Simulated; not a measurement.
## 2H-WSe2 under Zr2CS2 MXene, AA': dipole of the cell against applied field, fitted and tested on a withheld row

System: 2H-WSe2 under Zr2CS2 MXene, AA', 2 Se, 1 W, 2 S, 2 Zr and 1 C in the cell. Cell as run: a = 3.383, b = 3.383, c = 29.939 Å, angles 90.0, 90.0, 120.0°, 8 atoms. From the study “Stack of 2H-WSe2 under Zr2CS2 MXene, upper layer turned by 180° in a perpendicular field”.

Method: plane-wave DFT, PBE-D3(BJ), built-in PAW; response to a field along the normal, atoms held. The program's warnings: vacuum below Fermi and xc potential rough in thin density. There is no gap over 0.03 eV, with or without the field. The main runs have no spin polarisation; a magnetic state could lie lower and would change these results. The field series itself is without spin-orbit coupling.

The table, with one value held back:

```csv
applied field (V/Å),dipole of the cell (e·Å)
-0.3,-0.2854
-0.1,-0.1339
0,?
0.1,0.0175
0.5,0.3197
```

**Question.** Choose a law, fit it, and give the withheld dipole of the cell (applied field = 0 V/Å).

**Law.** In a weak field the induced dipole is proportional to the field, so the points should lie on a straight line whose intercept is the permanent dipole. In symbols, p = c0 + c1 F, with dipole of the cell in e·Å.

**Fit.** Least squares on 4 rows: the means are 0.05 for F and -0.020525 for the value; the sums about the means are Sxx = 0.35 and Sxy = 0.264715. So c1 = Sxy/Sxx = 0.756329 and c0 = -0.020525 − c1 × 0.05 = -0.058341.

```csv
applied field (V/Å),computed,fit,computed − fit
-0.3,-0.2854,-0.28524,-0.00016
-0.1,-0.1339,-0.13397,0.00007
0.1,0.0175,0.01729,0.00021
0.5,0.3197,0.31982,-0.00012
```

The slope, 0.756 e Å²/V, is the response of the cell; times 14.40 eV Å it is a polarisability volume α of 10.9 Å³. Over the cell's area of 9.909 Å², 4πα/A = 13.8 Å, which in a slab model is d (1 − 1/ε).

**Prediction.** At applied field = 0 V/Å the law predicts -0.05834 e·Å. The computed value is -0.0582 e·Å, 0.00014 above the prediction. The row lies between fitted rows, so this is an interpolation. The miss is about equal to the rms residual of the fit, 0.00015.

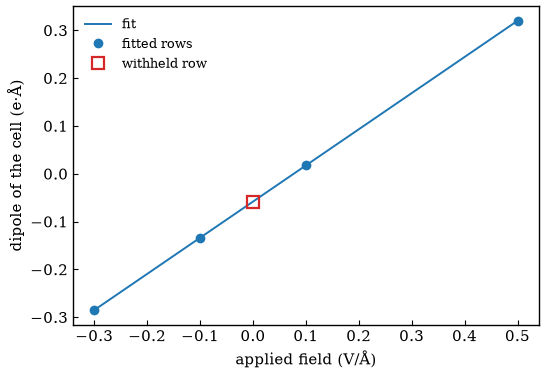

The rows, the fitted law and the withheld row.

Wall times in the study that this comes from, which may hold more runs than are used here (PBE-D3(BJ), Zr2WCSe2S2, 8 atoms, k-mesh 18×18×1, cutoff 420 eV), all on 4 threads of Arm Neoverse V2, shared host:

| run | runs | wall time |
| --- | --- | --- |
| SCF, bands and DOS | 2 | 39 to 41 s each |
| SCF and bands | 3 | 29 to 33 s each |

[Logs are printed without paths, hosts, clocks, repeated set-up lines and the standing remarks that a program may print on its own settings, such as how far it seeks lower states.]

[Hosts, paths, dates, database ids (printed as entryN), source tags and the programs' standing remarks are cut or masked in the printed files.]

[Maps of the electrostatic potential energy from the program leave out the sawtooth potential of an applied field or a dipole correction, so their vacuum need not be flat; planar profiles and work functions include it.]
